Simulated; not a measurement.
# HfCl2: a closer look at a trial structure

Aim: for this structure of HfCl2, compute bands, density of states and charges, tighten the relaxation, compute its phonons and repeat the electronic structure at other levels of theory.

Computed with an electronic-structure code (DFT PBE+D3(BJ), scalar-relativistic, plane waves, PAW, unless a step names another level, unless a step's input says otherwise).

3 further runs of the same task are left out: 1 that didn't finish, 2 set aside as unsound or not needed.

### Step 1. The system as given

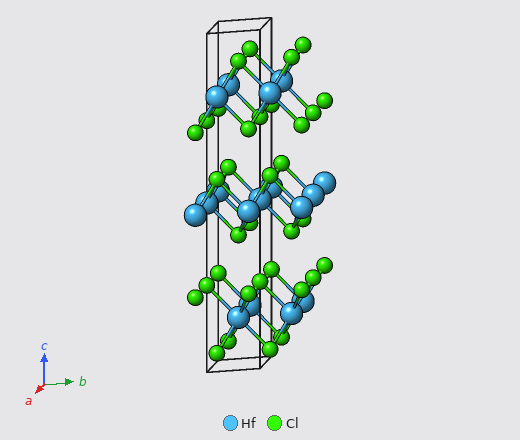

Start, viewed slightly off an axis; hafnium blue, chlorine green. 2×2×1 cells are drawn. The cell drawn here is the conventional one.

Coordinates:

```xyz
3
Lattice="1.6207 0.9357 6.7135 -1.6207 0.9357 6.7135 0.0000 -1.8714 6.7135" Properties=species:S:1:pos:R:3 pbc="T T T"
Hf    0.0000    0.0000   10.0703
Cl    0.0000    0.0000   14.9692
Cl    0.0000    0.0000    5.1713
```

The cell was relaxed beforehand at this level, from a generated guess; it needn't be the stable form of this composition. At a tolerance of 0.05 Å it has space group R-3m (No. 166); it has 20.36 Å³/atom, an uncorrected energy of -1.55 eV/atom over the elements.

### Step 2. Electronic structure at the relaxed geometry

The input, input.yaml:

```yaml
crystal:
  lattice:
    - [1.6207106778, 0.9357177295, 6.7135093023]
    - [-1.6207106778, 0.9357177295, 6.7135093023]
    - [0.0, -1.8714355089, 6.7135092954]
  atoms:
    - { symbol: Hf, position: [0.5, 0.5, 0.5] }
    - { symbol: Cl, position: [0.743237, 0.743237, 0.743237] }
    - { symbol: Cl, position: [0.256763, 0.256763, 0.256763] }
basis:
  ecutwfc: 420
kpoints:
  mp_grid: { grid: [18, 18, 18] }
  band_path:
    path:
      - [[0.0, 0.0, 0.0], [0.5, 0.5, 0.5], [0.82038245, 0.17961755, 0.5]]
      - [[0.5, -0.17961755, 0.17961755], [0.5, 0.0, 0.0], [0.0, 0.0, 0.0], [0.33980877, -0.33980877, 0.0]]
      - [[0.66019123, 0.0, 0.33980877], [0.5, 0.0, 0.5], [0.0, 0.0, 0.0]]
    npoints: 14
hamiltonian:
  xc: pbe
  dispersion: d3bj
scf:
  occupations: { method: gaussian, width: 0.1 }
  n_extra_bands: 7
output:
  forces: true
  stress: true
  eigenvalues: true
  populations: true
  dos: { projected: true, de: 0.02, nscf_kmesh: { grid: [22, 22, 22] } }
  bader: true
  write_density: true
  write_potential: true
  elf: true
  volumetric_format: npy
```

On the command line:

```bash
$ dft run input.yaml --threads 1 --pin off --max-ram 3072MiB --backend cpu --events-out ev --progress --plain --runs-dir out
```

The log of the run:

```text
Warning: RAYON_NUM_THREADS=1 ignored (pool sized by the plan → 1); use --threads N
basis.fft_grid_basis auto: the FFT boxes are laid along the combinations [[1, -1, 0], [0, 1, 0], [0, -1, 1]] of the cell's own vectors, 3.241, 6.969 and 3.241 Å long. The dense box has 24×48×24 points. Along the cell's own vectors, as sized, it would have 48×48×48, 4.00 times as many. Of the 12 symmetry operations that the crystal satisfies within crystal.symmetry.tolerance (time reversal apart; of a slab, those that keep its plane) the dense box along the cell's own vectors carries 12, and the one as laid loses 8 of those. basis.fft_grid_basis: typed keeps the cell's own vectors: state it where this run's energies or levels are differenced outside the engine with another run's, or held beside a run that keeps those vectors. Those combinations have planes normal to reciprocal vector 3, as the cell's own vectors have. Each planar average written beside output.write_density, output.write_potential has a row for each plane of the box: 24. The volumetric files lie along those combinations, not along the cell's own vectors: a cube or XSF file states them, and fields.json those of NumPy files.
scf.n_extra_bands = 7 over 20 filled bands (N_el = 40.0): the run solves 27 bands
Engine: dft, aarch64-unknown-linux-gnu
Pseudopotentials: kind: paw
Pseudopotential: Hf, paw, valence charge 26, recommended cutoff 420 eV (normal), Hf.paw
Pseudopotential: Cl, paw, valence charge 7, recommended cutoff 420 eV (normal), Cl.paw
Functional definition: PBE
  parameter kappa = 0.804
  parameter beta = 0.06672455060314922
  exchange = pbe_x(kappa = kappa, mu = beta*pi^2/3)
  correlation = pbe_c(beta = beta)
Crystal: 3 atoms, lattice volume = 61.087 Å³
Basis set: ecut = 420 eV, 1205 PW (Γ), FFT grids on a1−a2, a2, −a2+a3, exchange–correlation on 48×96×48 points (8 copies of the dense FFT grid, shifted against one another)
Bands: 27, of which v1, the nominal top of the filled ones, is band 20 counted from 1 (19 counted from 0)
Symmetry: 12 space group operations
Space group: R-3m (ITA 166), of the structure as read, at distance tolerance 3.9e-5 Å
k-points: 580 of 5832
Non-local potential: Hf, projectors of the file, l = 0: 3, l = 1: 2, l = 2: 2, l = 3: 3
Non-local potential: Cl, projectors of the file, l = 0: 2, l = 1: 2, l = 2: 2
PAW form: soft (Blöchl's): semilocal exchange-correlation on the pseudo side does not see the compensation charge
PAW one-centre angular grid: Hf, 590 points (default); XC on 64 Gauss nodes
PAW one-centre angular grid: Cl, 110 points (default); XC on 64 Gauss nodes
Initial density: superposition of atomic densities (neutral atoms: chi_scale 0, normalization atom), corrected by the library's trained network
Initial wavefunctions: pseudopotential atomic-orbital guess
Functional: x = pbe(κ = 0.804, μ = 0.2195149727645171), c = pbe(β = 0.06672455060314922)
SCF iter   1: F=—  HF=-17885.380927 eV  |F-HF|=—  |Δ(HF+E_count)|=         —  Δρ=2.90e-3  dr2=7.24e-3  ethr=1.77e-3  ⟨swp⟩=5.4  Hψ=64693  notcnv=0  defer=8
preconditioner: auto → LDOS  [metal: Δε(μ)=0.011 eV  Ē_g=14.159 eV  σ=0.100 eV  W_gap=0.06  n_scr=16 (ndim 8)  ℏωp=26.9 eV  f_vac=0.091  D(μ)=0.85/eV (n_scr^D=2)  β→1.0]
SCF iter   2: F=—  HF=-17885.381027 eV  |F-HF|=—  |Δ(HF+E_count)|=   1.00e-4  Δρ=1.39e-3  dr2=2.84e-3  ethr=1.81e-5  ⟨swp⟩=2.1  Hψ=25241  notcnv=0  defer=311
SCF iter   3: F=—  HF=-17885.380446 eV  |F-HF|=—  |Δ(HF+E_count)|=   5.81e-4  Δρ=4.43e-4  dr2=2.11e-4  ethr=7.10e-6  ⟨swp⟩=2.0  Hψ=18477  notcnv=0  defer=311
SCF iter   4: F=—  HF=-17885.380429 eV  |F-HF|=—  |Δ(HF+E_count)|=   1.72e-5  Δρ=1.33e-4  dr2=1.15e-5  ethr=5.26e-7  ⟨swp⟩=2.0  Hψ=20368  notcnv=0  defer=311
SCF iter   5: F=—  HF=-17885.380435 eV  |F-HF|=—  |Δ(HF+E_count)|=   6.12e-6  Δρ=3.16e-5  dr2=3.48e-7  ethr=2.87e-8  ⟨swp⟩=2.0  Hψ=25122  notcnv=0  defer=311
SCF iter   6: F=—  HF=-17885.380435 eV  |F-HF|=—  |Δ(HF+E_count)|=   1.12e-7  Δρ=1.55e-5  dr2=1.46e-7  ethr=2.50e-10  ⟨swp⟩=13.0  Hψ=137129  notcnv=0
SCF iter   7: F=-17885.380435 eV  HF=-17885.380435 eV  |F-HF|=7.04e-9  |Δ(HF+E_count)|=   1.01e-8  Δρ=4.40e-6  dr2=7.22e-9  ethr=2.50e-10  ⟨swp⟩=8.3  Hψ=94942  notcnv=0
SCF 1 converged in 7 iterations: F = -17885.380435 eV  dr2 = 7.22e-9
NSCF: frozen V_eff on 101 k-points
NSCF: frozen V_eff on 1024 k-points
SCF converged after 7 iterations
Free energy (F): -17885.380435 eV
Harris-Foulkes:  -17885.380435 eV  (|F-HF|=7.04e-9)
Internal energy: -17885.376160 eV  (E = F + TS)
E sigma→0 (E₀):  -17885.378297 eV
Entropy (-TS):   -0.004275 eV (-1.425 meV/atom)
Fermi energy:    12.246054 eV
--- Per-component energies (eV) ---
  E_band       = -146.255813
  E_kinetic    = 748.674272
  E_local      = -8686.847196  (includes V_loc(G=0)·N_el)
  E_nonlocal   = -1187.750311
  E_hartree    = 4028.880945
  E_xc         = -514.863299
  E_vxc        = -511.413197  (∫ρ·V_xc dr)
  E_paw        = -8244.495794  (= ΣΔE_a)
  E_vpaw       = 1433.314319  (= ΣTr[D̂ρ^β])
  E_aug_tail   = 0.000179  (compensation charges beyond the density's cutoff)
  E_ewald      = -4028.058465
  E_disp       = -0.916490  (pairwise vdW)
  E_smearing   = -0.004275  (= −TS)
  E_closure    = -0.000000  (closes the sum)
  Σ components = -17885.380435   (vs F -17885.380435, Δ=0.00e0)
--- Forces (eV/Å), atoms counted from 1 ---
  atom   1  Hf     0.00000000     0.00000000     0.00000000
  atom   2  Cl    -0.00000000    -0.00000000     0.00244701
  atom   3  Cl     0.00000000     0.00000000    -0.00244701
  max |Σ_I F_I| component: 8.67e-19 eV/Å
--- Stress (GPa, compression-positive) ---
       -0.023969       0.000000       0.000000
        0.000000      -0.023969      -0.000000
        0.000000      -0.000000      -0.009885
  P = ⅓ Tr σ = -0.0193 GPa (-0.193 kbar)
--- Band table (eV; the first three rows and the last of 580) ---
  k-point 0: bands = ["-50.6316", "-19.4744", "-19.0706", "-19.0706", "-6.0202", "-5.2766", "-0.6213", "-0.6107", "-0.6107", "-0.5693", "-0.5598", "-0.5598", "-0.5402", "3.9654", "7.2569", "7.8541", "7.8541", "8.7492", "8.7492", "10.5020", "13.1424", "13.1424", "14.8620", "15.0958", "15.0958", "17.0755", "20.6307"]
  k-point 1: bands = ["-50.6307", "-19.4709", "-19.0878", "-19.0744", "-5.9875", "-5.2655", "-0.6199", "-0.6106", "-0.6099", "-0.5686", "-0.5608", "-0.5601", "-0.5419", "4.0253", "7.1781", "7.8028", "7.8435", "8.5518", "8.7050", "10.5634", "13.0492", "13.2150", "14.9900", "15.1233", "15.1234", "17.3148", "20.5057"]
  k-point 2: bands = ["-50.6280", "-19.4606", "-19.1369", "-19.0853", "-5.8922", "-5.2326", "-0.6158", "-0.6104", "-0.6077", "-0.5665", "-0.5633", "-0.5608", "-0.5467", "4.1981", "6.9621", "7.6547", "7.8073", "8.0394", "8.5886", "10.7335", "12.8184", "13.4287", "15.0163", "15.1980", "15.5253", "17.9009", "20.1838"]
  k-point 579: bands = ["-50.6317", "-19.4746", "-19.0706", "-19.0706", "-5.8388", "-5.4939", "-0.6240", "-0.6107", "-0.6107", "-0.5699", "-0.5599", "-0.5599", "-0.5402", "4.7247", "5.9465", "7.9039", "7.9039", "8.6773", "8.6773", "11.2023", "13.1796", "13.1796", "15.0875", "15.0875", "15.4346", "17.1678", "19.0636"]
--- Löwdin populations: 3 sites ---
  site symbol       q [e]
     0     Hf     25.6078
     1     Cl      7.1229
     2     Cl      7.1229
  spilling = 0.003659 (of n_electrons = 40.000000)
--- Bader charges: 3 sites ---
  site symbol  charge [e]  shift [e]
     0     Hf      1.4252     0.0003
     1     Cl     -0.7126     0.0001
     2     Cl     -0.7126     0.0001
  estimated error of the sums over rays = 6.2e-4 e
```

Wall time 2.2 min (1 thread of Arm Neoverse V1, shared host); peak memory 1.3 GiB.

By site:

| atom | Löwdin electrons | Bader charge (e) | Bader volume (Å³) |
| --- | --- | --- | --- |
| Hf1 | 25.61 | +1.43 | 14.9 |
| Cl2 | 7.12 | -0.71 | 23.1 |
| Cl3 | 7.12 | -0.71 | 23.1 |

bands.tsv at the labelled points (eV, zero at the Fermi level; the bands nearest the Fermi level):

| point | band 17 | band 18 | band 19 | band 20 | band 21 | band 22 | band 23 | band 24 |
| --- | --- | --- | --- | --- | --- | --- | --- | --- |
| Γ | -4.39 | -3.50 | -3.50 | -1.74 | 0.90 | 0.90 | 2.62 | 2.85 |
| T | -4.34 | -3.57 | -3.57 | -1.04 | 0.93 | 0.93 | 2.84 | 2.84 |
| H2 | -6.24 | -5.69 | -5.60 | 0.31 | 0.79 | 3.03 | 3.48 | 3.71 |
| H0 | -6.24 | -5.69 | -5.60 | 0.31 | 0.79 | 3.03 | 3.48 | 3.71 |
| L | -5.25 | -5.14 | -4.28 | -1.88 | 3.02 | 3.27 | 3.58 | 3.77 |
| Γ | -4.39 | -3.50 | -3.50 | -1.74 | 0.90 | 0.90 | 2.62 | 2.85 |
| S0 | -6.19 | -5.77 | -5.58 | 0.38 | 0.76 | 3.00 | 3.44 | 3.74 |
| S2 | -6.19 | -5.77 | -5.58 | 0.38 | 0.76 | 3.00 | 3.44 | 3.74 |
| F | -5.42 | -5.02 | -4.43 | -2.10 | 2.54 | 3.08 | 3.49 | 4.25 |
| Γ | -4.39 | -3.50 | -3.50 | -1.74 | 0.90 | 0.90 | 2.62 | 2.85 |

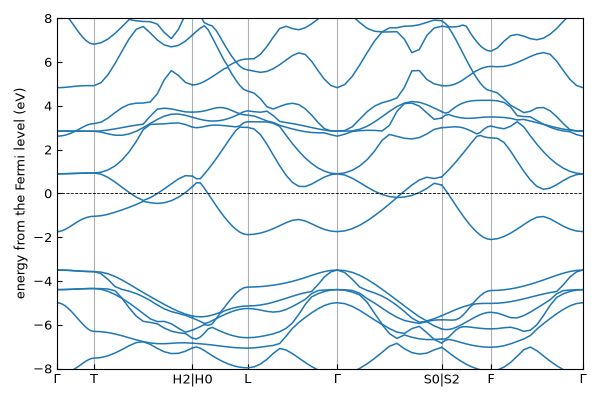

Bands along the path. Deeper bands lie below the window drawn.

Counts of states by energy window (eV from the Fermi level), total and by projection:

| from | to | total | Hf 6s | Hf 5d | Cl 3p |
| --- | --- | --- | --- | --- | --- |
| -8 | -7 | 1.92 | 0.17 | 0.26 | 1.42 |
| -7 | -6 | 3.23 | 0.07 | 0.38 | 2.67 |
| -6 | -5 | 3.75 | 0.02 | 0.38 | 3.23 |
| -5 | -4 | 2.68 | 0.00 | 0.25 | 2.38 |
| -4 | -3 | 0.35 | 0.00 | 0.01 | 0.34 |
| -3 | -2 | 0.01 | 0.00 | 0.01 | 0.00 |
| -2 | -1 | 1.04 | 0.02 | 0.80 | 0.19 |
| -1 | 0 | 0.95 | 0.03 | 0.71 | 0.18 |
| 0 | 1 | 1.16 | 0.06 | 0.89 | 0.15 |
| 1 | 2 | 0.86 | 0.04 | 0.66 | 0.08 |
| 2 | 3 | 1.95 | 0.07 | 1.37 | 0.23 |
| 3 | 4 | 4.08 | 0.34 | 2.53 | 0.66 |
| 4 | 5 | 1.34 | 0.30 | 0.64 | 0.19 |
| 5 | 6 | 1.11 | 0.32 | 0.24 | 0.02 |

Below -8 eV lie 26 or so more states.

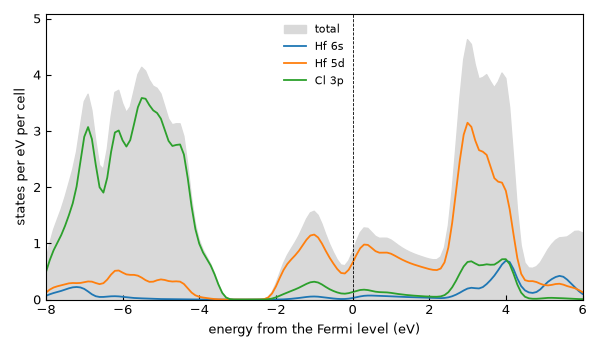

Total and projected density of states, smoothed over about 0.40 eV.

Axes a, b and c in the maps are those of this run's conventional cell (a, b, c = 3.241, 3.241, 20.141 Å).

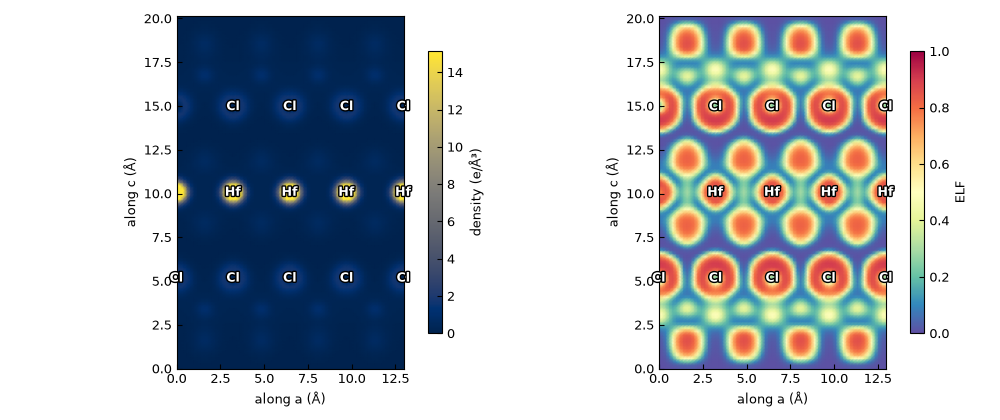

Density (left) and ELF (right) in a lattice plane of the grid's cell (edges 3.24 and 20.14 Å, at 0.000 of the third edge), which holds Hf and Cl. Only atoms in the plane are labelled; the density scale stops at 15.13 e/Å³. Both are smooth fields of the valence electrons: close to the nuclei they are not physical.

Outside the cores ELF peaks at 0.91 beside Cl, off the lines to its neighbours, 0.8 Å from Cl; 0.88 in the shell around Cl, 0.8 Å from Cl; 0.50 between the atoms, 1.9 Å from Hf.

### Step 3. Changed: chi_scale 0.1, dr2_threshold 1.0e-05

The input, input.yaml:

```yaml
crystal:
  lattice:
    - [1.6207106778, 0.9357177295, 6.7135093023]
    - [-1.6207106778, 0.9357177295, 6.7135093023]
    - [0.0, -1.8714355089, 6.7135092954]
  atoms:
    - { symbol: Hf, position: [0.5, 0.5, 0.5] }
    - { symbol: Cl, position: [0.743237, 0.743237, 0.743237] }
    - { symbol: Cl, position: [0.256763, 0.256763, 0.256763] }
basis:
  ecutwfc: 420
kpoints:
  mp_grid: { grid: [18, 18, 18] }
hamiltonian:
  xc: pbe
  dispersion: d3bj
scf:
  occupations: { method: gaussian, width: 0.1 }
  initial_density: { chi_scale: 0.1 }
  convergence: { dr2_threshold: 1.0e-05 }
output:
  forces: true
  eigenvalues: true
  stress: true
```

On the command line:

```bash
$ dft run input.yaml --threads 1 --pin off --max-ram 3072MiB --backend cpu --events-out ev --progress --plain --runs-dir out
```

The log of the run, cut to the lines that bear on the results:

```text
Warning: scf.convergence.dr2_threshold = 1e-5 eV is looser than this run's default, which is 1e-7 eV or tighter. The error in the forces grows as the threshold's square root, so leave the key out unless less accurate forces are enough
Warning: output.stress: scf.convergence.dr2_threshold = 1e-5 eV is looser than the 3e-10 eV advised for a printed stress (1e-10 eV for each atom of the cell: 3). What an SCF threshold leaves in a stress goes as its square root, and in the free energy as the threshold itself, and one [...]
Warning: RAYON_NUM_THREADS=1 ignored (pool sized by the plan → 1); use --threads N
[...]
[... 1 set-up line as earlier in the session ...]
[...]
SCF converged after 8 iterations
Free energy (F): -17885.380434 eV
[...]
E sigma→0 (E₀):  -17885.378296 eV
Entropy (-TS):   -0.004275 eV (-1.425 meV/atom)
Fermi energy:    12.245374 eV
[...]
--- Forces (eV/Å), atoms counted from 1 ---
  atom   1  Hf    -0.00000000     0.00000000    -0.00000000
  atom   2  Cl    -0.00000000    -0.00000000     0.00253116
  atom   3  Cl     0.00000000     0.00000000    -0.00253116
[...]
--- Stress (GPa, compression-positive) ---
       -0.027543       0.000000       0.000000
        0.000000      -0.027543      -0.000000
        0.000000      -0.000000      -0.011018
  P = ⅓ Tr σ = -0.0220 GPa (-0.220 kbar)
--- Band table (eV; the first three rows and the last of 580) ---
[... band rows left out ...]
[...]
```

It took 56 s on 1 thread of Arm Neoverse V1, shared host; peak memory 0.8 GiB.

| run | ending | energy change | pressure (GPa) | gap (eV) | force (eV/Å) | cycles | time |
| --- | --- | --- | --- | --- | --- | --- | --- |
| step 2 | converged | 0 | 0.0 | 0.00 | 0.00 | 7 | 2.2 min |
| variant | converged | 0.0 meV/atom | 0.0 | 0.00 | 0.00 | 8 | 56 s |

The changed start and convergence setting doesn't alter the result here (within 0.5 meV/atom).

[end of part 1 of 3]
